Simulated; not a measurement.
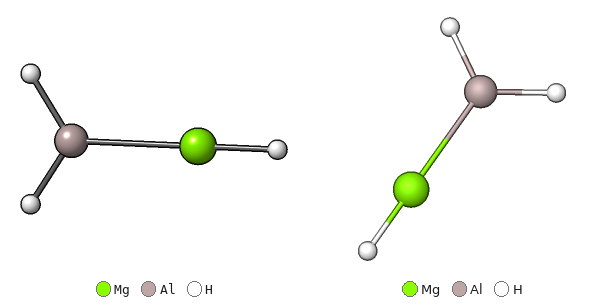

The same structure drawn twice, from different directions.

The computed structure is the end point of a PBE0-D4/def2-TZVP optimisation. No frequency run is at hand to confirm it as a minimum.

Q: Count the atoms of each element.

A: AlH3Mg, 5 atoms: 1 aluminium, 3 hydrogen and 1 magnesium.

Q: How many bonds of each kind are drawn?

A: 2 Al–H, 1 Al–Mg, 1 Mg–H.

Q: What is its SMILES?

A: [MgH][AlH2]

Time and hardware: the PBE0-D4/def2-TZVP relaxation behind this (5 atoms in its input) took 7 s (wall time) on 2 threads of Arm Neoverse V2. The host was shared with other jobs. The program was a development build.
